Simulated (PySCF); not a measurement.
# C3H11B3O (SMILES BCBOB(C)C): what the fields show

```xyz
18

B     2.4667    1.6194   -0.4216
C     2.3945    0.1162   -0.0236
B     1.1547   -0.0009    1.0015
O    -0.0438   -0.2292    0.5564
B    -1.2159   -0.4474    0.0178
C    -1.7344   -1.9456   -0.1940
C    -2.1262    0.7902   -0.4262
H     1.8724    2.0155   -1.3501
H     3.0798    2.3743    0.2308
H     2.1945   -0.5322   -0.8755
H     3.2924   -0.2286    0.4849
H     1.3231    0.1255    2.1638
H    -2.1451   -2.0884   -1.1906
H    -2.5357   -2.1717    0.5071
H    -0.9503   -2.6831   -0.0416
H    -3.1871    0.5966   -0.2946
H    -1.8756    1.6992    0.1151
H    -1.9727    0.9963   -1.4844
```

Geometry: GFN2-xTB.

Level of theory: PBE0/pcSseg-1, SCF density, gas phase, non-relativistic (PySCF 2.14.0).

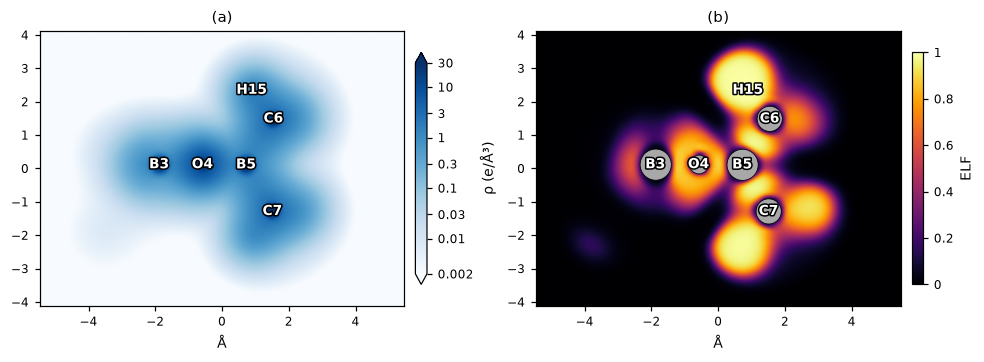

Figure 1. (a) electron density; (b) electron localisation function on the plane of atoms O4, B5 and C7. Grey discs cover the atomic cores in the ELF map.

### Read the bonding off the picture.

The plane passes through B, O, C and H nuclei. B–O (1.30 Å): ρ is about 2.3 e/Å³ halfway; the ELF peaks at about 0.90 between the atoms: a polar covalent bond. C–H (1.09 Å): ρ is about 1.9 e/Å³ halfway; the ELF climbs to about 1 towards the hydrogen, as it does in any bond to H: an ordinary covalent bond to hydrogen. C–B (1.60 Å): ρ at the midpoint is about 1.3 e/Å³; the ELF peaks at about 1 between the atoms; a covalent bond. The ELF also peaks beside O4, away from the bonds: lone-pair regions.

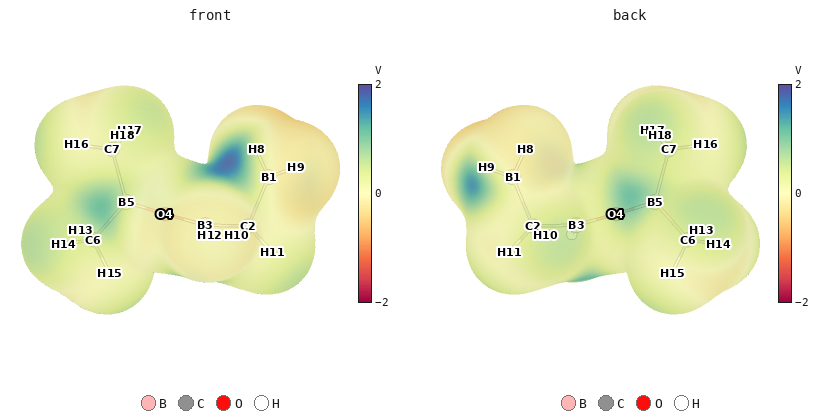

Figure 2. The electrostatic potential painted on the density surface at 0.002 e/bohr³, seen from the front and from behind; the colour scale runs from red (negative) to blue (positive).

### Describe the electrostatic potential map.

The most negative region (about −0.4 V) lies over H9, the most positive (about +1.6 V) over B1 and B3.

The PBE0/pcSseg-1 NMR shielding run behind this (18 atoms in its input) took 56 s (wall time) on one thread of Arm Neoverse N1, with a peak memory of 0.78 GiB. The host was shared, so the time is rough.
